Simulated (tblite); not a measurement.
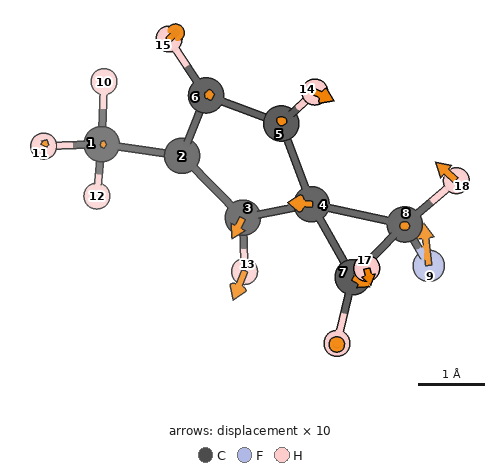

This is a relaxation of C8H9F. The starting structure is drawn; orange arrows show the displacements, 10 times their true length. The two geometries are superimposed by the best rigid fit.

A ball-and-stick model, seen from a free direction.

These are results of GFN2-xTB geometry optimisation, gas phase in tblite, not measurements. 

Question: Describe the change and its energy.

Answer: After 29 geometry steps the energy has fallen by 2.26 kcal/mol. The atom that moves furthest after the best rigid fit is the F atom (0.067 Å). By element the largest moves are F 0.067 Å, H 0.058 Å, C 0.045 Å. Some distances before and after: C–C 1.476 → 1.516 Å, C–C 1.491 → 1.522 Å, C–F 1.386 → 1.359 Å, C–C 1.496 → 1.479 Å. Among the angles between lasting bonds that change: C–C–C 111.9° → 108.9°, C–C–H 125.1° → 128.1°, C–C–C 101.8° → 104.6°.

The GFN2-xTB geometry optimisation behind this (18 atoms in its input) took 0.29 s (wall time) on one thread of Arm Neoverse N1, with a peak memory of 0.18 GiB. The host was shared, so the time is rough.
